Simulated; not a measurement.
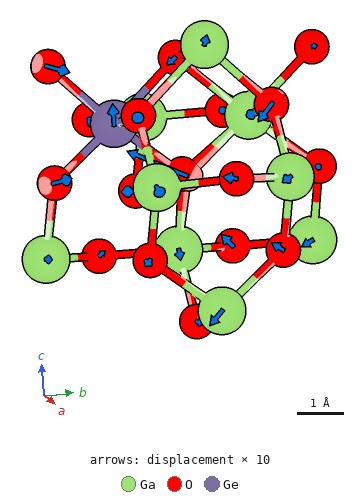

This is a relaxation of a defect cell of composition Ga63O96Ge. The starting structure is drawn faded, the final one solid; blue arrows show the displacements, magnified 10 times.

Style: ball-and-stick. Shown: the atoms within 4.2 Å of the atom that moves most (axes of the cell of the calculation), slightly off an axis.

The calculation used DFT, PBEsol, PAW, plane waves. (plane-wave cutoff 420 eV; k-point mesh 1 × 1 × 1; mesh shifted by (0.25, 0.25, 0.25); collinear spin; atoms relaxed in a fixed cell; force threshold 0.03 eV/Å; at most 80 steps)

Q: What did the optimiser do to the structure, and how much energy did it gain?

A: After 5 geometry steps the energy has fallen by 1.826 eV per cell of the calculation. The largest force component goes from 2 to 0.02 eV/Å. An O atom moves most: 0.15 Å along [−1 −2 1]. By element the largest moves are O 0.15 Å, Ga 0.09 Å, Ge 0.06 Å. The lattice vectors keep their values. Among the contacts that change: Ge–O 2.096 → 1.991 Å, Ge–O 1.990 → 1.888 Å, Ge–O 2.022 → 1.946 Å, Ga–O 1.919 → 1.995 Å. Among the angles between lasting bonds that change: Ga–O–Ge 117.7° → 125.1°, O–Ga–O 110.5° → 104.5°, Ga–O–Ga 124.5° → 119.0°. The program noted that the starting moments weren't kept.

The PBEsol relaxation behind this (160 atoms in its input) needed 30 s of wall time on one NVIDIA GB300 GPU, with 8 threads of Arm Neoverse V2. Command: `dft run in.yaml --threads 8 --pin off --max-ram 118750MiB --runs-dir r --events-out ev --progress --plain --backend cuda --devices 0,`. The host was shared with other jobs. The program was a development build.
